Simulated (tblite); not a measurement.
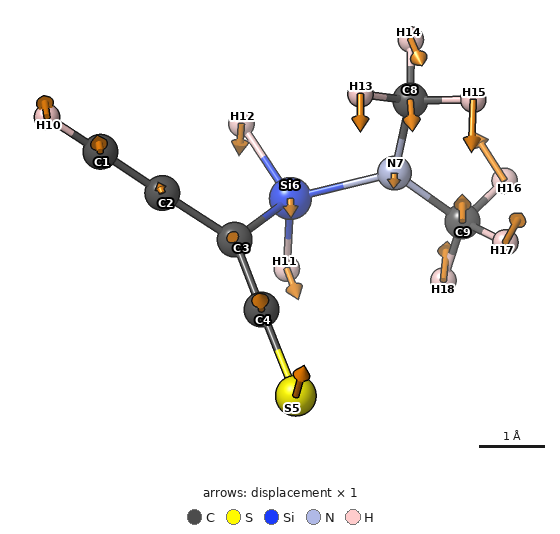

This is a relaxation of C6H9NSSi. The starting structure is drawn; orange arrows show the displacements, at their true length. The two geometries are superimposed by the best rigid fit.

The picture is a ball-and-stick view, seen at a tilt.

Theory: tblite, GFN2-xTB geometry optimisation, gas phase. 

Describe the change and its energy.

The atom that moves furthest after the best rigid fit is H16 (0.95 Å). Largest moves by element: H 0.95 Å, S 0.71 Å, C 0.62 Å, Si 0.33 Å, N 0.27 Å. Near-neighbour distances that change, for instance: C4–S5 1.625 → 1.560 Å, C3–Si6 1.860 → 1.916 Å, N7–C9 1.389 → 1.442 Å, N7–C8 1.402 → 1.445 Å. Among the angles between lasting bonds that change: C8–N7–C9 120.1° → 112.2°, C3–C4–S5 178.5° → 172.2°, N7–Si6–H11 112.5° → 106.2°. Among other motions, groups turn about Si6–N7 by about 40°, N7–C8 by about 25°. After 149 geometry steps the energy has fallen by 54.6 kJ/mol. Cost: 1.5 s on 1 thread of Arm Neoverse V1, on a shared host.
